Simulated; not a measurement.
# Amorphous 71TiO₂–29BaO (mol %) before and after relaxation

Amorphous 71TiO₂–29BaO (mol %) at 4.25 g/cm³. The cell comes from a melt at 4000 K, run with the pair potential of Pedone and co-workers (2006) and cooled to 300 K at 10 K/ps. After that the atoms were relaxed with LDA in the fixed cell. At this density LDA finds a pressure of −4.8 GPa: the cell would rather shrink. The plots compare the cell that the potential left with the relaxed one, as smoothed shares.

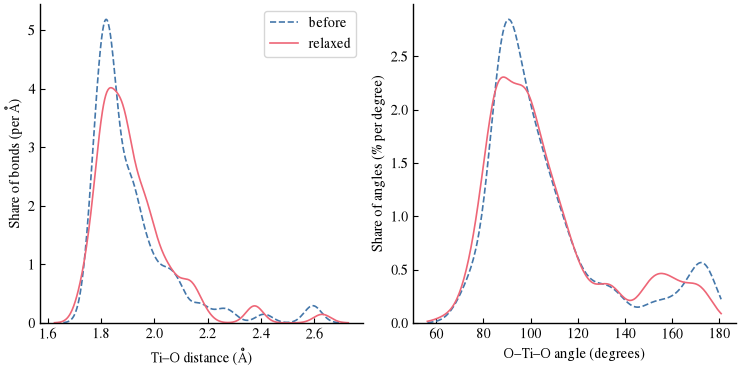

The mean Ti–O bond goes from 1.915 to 1.920 Å, and its spread from 0.164 to 0.147 Å. The O–Ti–O angles average 106.9° before and 106.2° after, with standard deviations of 26.5° and 25.6°. The relaxation frees 59 meV per atom. Three of the 17 Ti atoms end with another number of O neighbours.

Values given without a source come from calculations.

Measured cost of the runs behind these results (LDA, Ba7Ti17O41, 65 atoms, k-mesh 1×1×1, cutoff 420 eV), all on 4 threads of Arm Neoverse V2, shared host:

| run | wall time |
| --- | --- |
| SCF | 11 s |
| relaxation of atoms | 2 min |
